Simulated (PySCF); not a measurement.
# EPR calculation of SiNH2Cl

The run: EPR calculation of SiNH2Cl, multiplicity 3. Method and program: UKS BHandHLYP, IGLO-III on Cl N Si, pcH-1 on H, non-relativistic, mean-field spin-orbit, GIAO (PySCF 2.14.0).

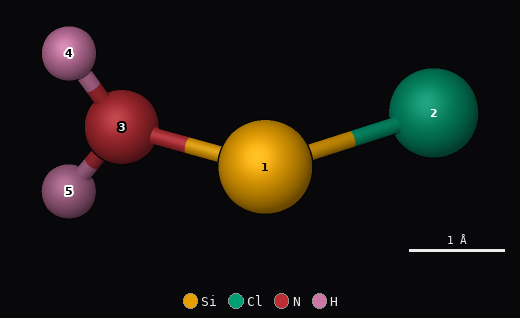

The structure as given in the input (ball-and-stick view, seen at a tilt; atoms are numbered from 1 in the order of the input). Bond lengths as drawn: Cl–Si 2.09 Å, H–N 1.01 to 1.02 Å and N–Si 1.72 Å.

**The input**
```
{"job": {"kind": "epr", "xc": "BHandHLYP"}, "charge": 0, "multiplicity": 3}
Si     0.422582     0.923127    -0.357242
Cl    -0.620867     1.303158    -2.127275
N      0.064586    -0.492897     0.550027
H     -0.504582    -0.459032     1.389697
H      0.666632    -1.309616     0.522162
```

The first line tells a small driver script what to run in PySCF; the rest is the geometry in Å.

Hardware: 1 CPU thread, shared host.

Command:
```bash
OMP_NUM_THREADS=1 python <driver script> task.json out
```

**What the program printed**
```
UKS, coarse grid
  cycle   1  E = -805.58478997  |g| = 2.54e-01
  cycle   2  E = -805.59779025  |g| = 2.23e-01
  cycle   3  E = -805.61997400  |g| = 4.42e-02
  cycle   4  E = -805.62102910  |g| = 1.66e-02
  cycle   5  E = -805.62124004  |g| = 7.77e-03
  cycle   6  E = -805.62131130  |g| = 2.39e-03
  cycle   7  E = -805.62132879  |g| = 1.24e-03
  cycle   8  E = -805.62133288  |g| = 5.43e-04
UKS, final grid
  cycle   1  E = -805.62132907  |g| = 3.36e-04
  cycle   2  E = -805.62132928  |g| = 2.82e-04
  cycle   3  E = -805.62132934  |g| = 1.37e-04
  cycle   4  E = -805.62132942  |g| = 9.10e-05
  cycle   5  E = -805.62132943  |g| = 1.00e-05
  cycle   6  E = -805.62132943  |g| = 4.39e-06
E = -805.62132943 Eh   <S^2> = 2.0055 (exact 2.0000)
g shifts (ppm)      1          2          3
  rmc          -180       -180       -180
  gc             45         41         16
  oz_so       -2535        310       1945
  total       -2670        170       1781
hyperfine (MHz)  atom isotope    a_iso     a_fc   dipolar eigenvalues
    0  29Si    -755.38    -756.69    -89.80     11.03     78.76
    1  35Cl      29.15      28.72    -23.47     -1.87     25.34
    2   14N      19.62      19.59     -4.70     -4.12      8.82
    3    1H      23.23      23.21     -7.06     -2.58      9.64
    4    1H      23.08      23.06     -7.06     -2.57      9.63
zero-field splitting (cm-1)  D = -0.5264  E = -0.0308  (spin-spin -0.1867, spin-orbit -0.6313)
```

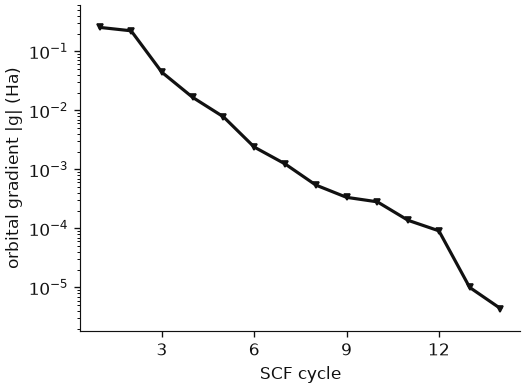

Convergence of the self-consistent field: orbital gradient |g| against the SCF cycle. All cycles printed in the log are drawn one after another.

**Summary**

- outcome: converged
- total energy: −805.621329 hartree
- ⟨S²⟩: 2.005
- isotropic g: 2.0021
- wall time: 13 s
- peak memory: 0.46 GiB

Hardware used: one thread of Arm Neoverse V2. The machine was shared with other jobs.
